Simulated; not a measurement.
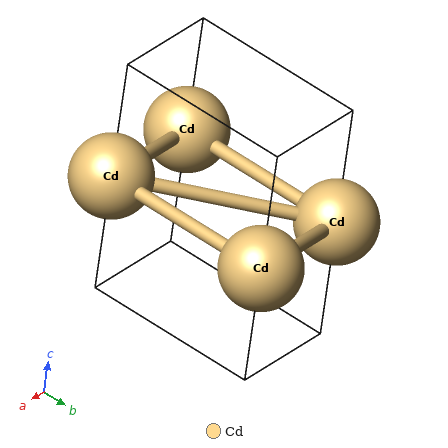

System: Cd, space group C2/m (No. 12). The picture shows the cell.

Structure:
```
CELL_PARAMETERS angstrom
2.61036 -1.62729 0.02549
2.61036 1.62729 0.02549
-1.59013 0.00000 2.69237
ATOMIC_POSITIONS crystal
Cd 0.00000 0.00000 0.50000
```

Computed with an electronic-structure code: elastic stress-strain coefficients at zero temperature from small strains of the given cell, Voigt order xx yy zz yz xz xy, Cartesian axes of the cell vectors; plane waves with PAW datasets, Γ-centred k mesh. Level: PBE, no spin polarisation.

wave cutoff 420 eV; k mesh 20×20×20; occupations Fermi–Dirac; smearing width 0.15 eV; ions relaxed; strain amplitude 0.005.

Describe the result: the stiffness matrix in Voigt order.

Its least eigenvalue is close to zero (−1.2 GPa), so the crystal is at the edge of mechanical stability.

Stiffness matrix C (GPa), Voigt order:
```json
{"": "xx", "xx": "70.1", "yy": "36.3", "zz": "37.8", "yz": "0.0", "xz": "0.1", "xy": "0.0"}
{"": "yy", "xx": "36.3", "yy": "41.2", "zz": "39.2", "yz": "0.0", "xz": "-4.5", "xy": "0.0"}
{"": "zz", "xx": "37.8", "yy": "39.2", "zz": "39.0", "yz": "0.0", "xz": "-4.9", "xy": "0.0"}
{"": "yz", "xx": "0.0", "yy": "0.0", "zz": "0.0", "yz": "5.5", "xz": "0.0", "xy": "-7.5"}
{"": "xz", "xx": "0.1", "yy": "-4.5", "zz": "-4.9", "yz": "0.0", "xz": "12.2", "xy": "0.0"}
{"": "xy", "xx": "0.0", "yy": "0.0", "zz": "0.0", "yz": "-7.5", "xz": "0.0", "xy": "7.3"}
```

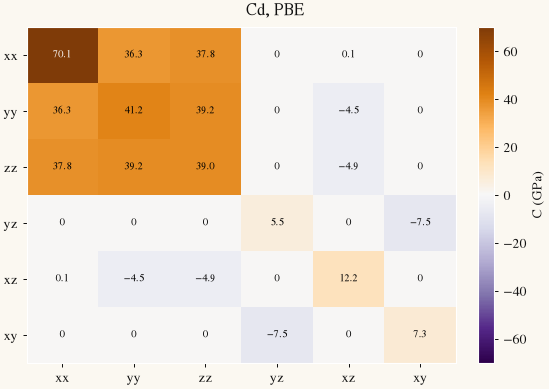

Limits of the calculation: metal sensitive to the k mesh.

Time and hardware: the PBE elastic-constant run behind this took 9.6 min of wall time on one thread of Intel Xeon 6975P-C (Granite Rapids), with a peak memory of 1.6 GiB. The command was `dft run input.yaml --threads 1 --pin off --max-ram 3072MiB --backend cpu --events-out ev --progress --plain --runs-dir out`. The host was shared, so the time is rough. The program was a development build.
